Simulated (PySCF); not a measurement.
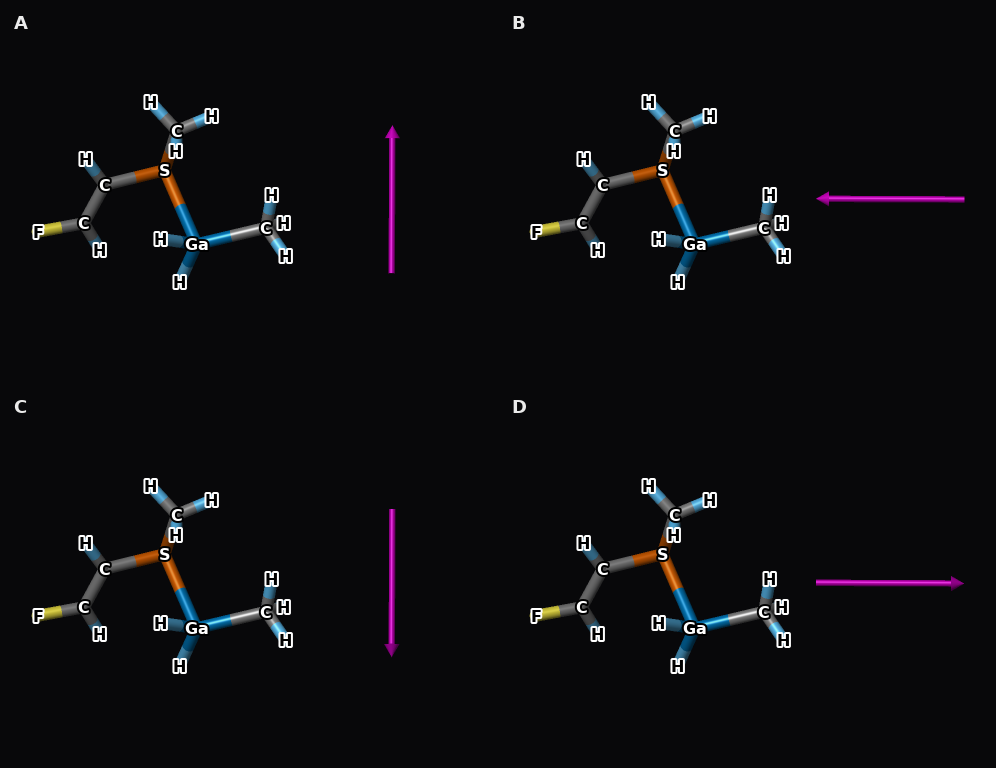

The same molecule four times, each with an arrow. The geometry was computed by an optimisation with GFN2-xTB. No frequency run is at hand to confirm it as a minimum. Method: CAM-B3LYP/def2-SVPD, gas phase (PySCF 2.14.0).

Which arrow points along the dipole moment, from the negative to the positive end?

A. The dipole moment is 3.40 D.

The geometry is semi-empirical. Around Ga such bond lengths and angles can be off by a tenth of an ångström or more and by several degrees, and values that hang on the shape move with them.

The TDDFT CAM-B3LYP/def2-SVPD run behind this (17 atoms in its input) needed 2.7 min of wall time on one thread of Intel Xeon at 2.5 GHz, with a peak memory of 1.2 GiB. The host was shared with other jobs, which can slow a run.
